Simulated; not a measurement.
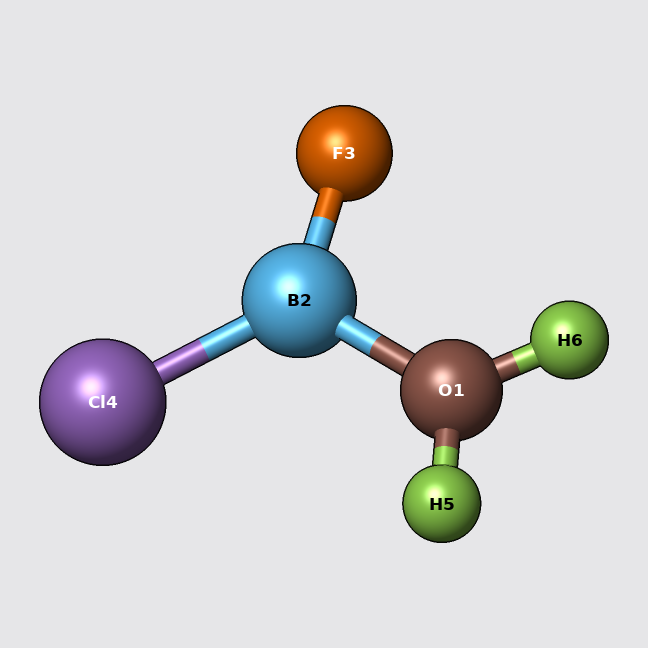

State: charge +1, singlet. Computed geometry: PBE0-D4/def2-TZVP optimisation. No frequency run is at hand to confirm it as a minimum.

Give the bond lengths.

| bond | length (Å) |
| --- | --- |
| O1–B2 | 1.474 |
| O1–H5 | 0.973 |
| O1–H6 | 0.975 |
| B2–F3 | 1.284 |
| B2–Cl4 | 1.684 |

The PBE0-D4/def2-TZVP run behind this (6 atoms in its input) took 21 s of wall time on 2 threads of Arm Neoverse V1. The host was shared, and the program was a development build.
